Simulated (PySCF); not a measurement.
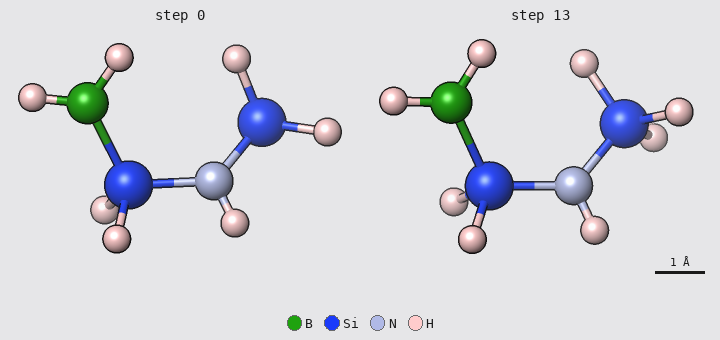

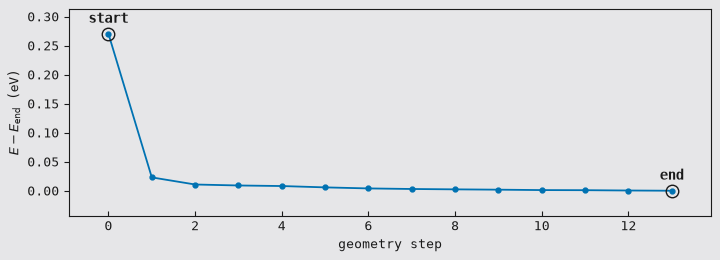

First and last geometry of a relaxation of BSi$_{2}$NH$_{8}$, with the history of the run. A ball-and-stick model, seen at a tilt.

The start comes from GFN2-xTB. Its atoms were then displaced at random by about 0.01 Å.

These are results of PBE0-D3(BJ)/def2-SVP geometry optimisation, gas phase in PySCF, not measurements. 

Q: What do the curves and the structures tell?

A: It converged. An H atom moves most after the best rigid fit: 0.59 Å. Largest moves by element: H 0.59 Å, N 0.19 Å, B 0.15 Å, Si 0.06 Å. Near-neighbour distances that change, for instance: B–H 1.139 → 1.210 Å, B–Si 1.957 → 2.009 Å, H–Si 1.443 → 1.493 Å, H–N 0.974 → 1.017 Å. Bond angles that change, for instance: B–Si–H 113.0° → 106.7°, N–Si–H 106.4° → 111.9°, B–Si–H 113.8° → 108.7°. Among other motions, groups turn about N–Si by about 30°. The energy falls by 0.270 eV in 13 geometry steps.

```json
{"step": "0", "E − E(0), eV": "0.0000"}
{"step": "1", "E − E(0), eV": "-0.2473"}
{"step": "2", "E − E(0), eV": "-0.2595"}
{"step": "3", "E − E(0), eV": "-0.2612"}
{"step": "4", "E − E(0), eV": "-0.2622"}
{"step": "5", "E − E(0), eV": "-0.2645"}
{"step": "6", "E − E(0), eV": "-0.2663"}
{"step": "7", "E − E(0), eV": "-0.2673"}
{"step": "8", "E − E(0), eV": "-0.2679"}
{"step": "9", "E − E(0), eV": "-0.2684"}
{"step": "10", "E − E(0), eV": "-0.2691"}
{"step": "11", "E − E(0), eV": "-0.2693"}
{"step": "12", "E − E(0), eV": "-0.2699"}
{"step": "13", "E − E(0), eV": "-0.2703"}
```

Cost: the PBE0-D3(BJ)/def2-SVP geometry optimisation behind this (12 atoms in its input) took 43 s (wall time) on one thread of Arm Neoverse V2, with a peak memory of 0.43 GiB. The host was shared with other jobs, which can slow a run.
